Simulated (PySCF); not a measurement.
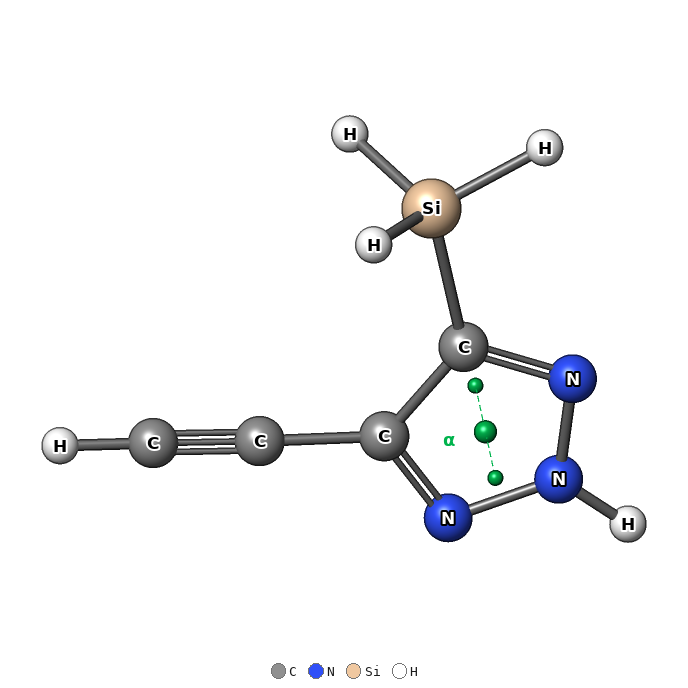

The small points mark where nucleus-independent chemical shifts (NICS) were computed: at the centre of each lettered ring and 1 Å above and below it. Computed geometry: GFN2-xTB optimisation. No frequency run is at hand to confirm it as a minimum. Properties computed with GIAO PBE0/pcSseg-1 NMR shielding, non-relativistic, gas phase (PySCF 2.14.0).

Give NICS(0), NICS(1) and the out-of-plane component NICS(1)zz for each ring (means of the two sides).

```
ring  members  NICS(0)  NICS(1)  NICS(1)zz
   α     C2N3    −13.9    −13.4      −33.5
```

Values in ppm.

Question. What do the values say about the ring currents?

Answer. Ring α: diatropic, as in an aromatic ring. NICS is one index among several.

The geometry is semi-empirical. Around Si such bond lengths and angles can be off by a tenth of an ångström or more and by several degrees, and values that hang on the shape move with them.

Cost: the PBE0/pcSseg-1 NMR shielding run behind this (13 atoms in its input) needed 83 s (wall time) on one thread (processor not recorded).
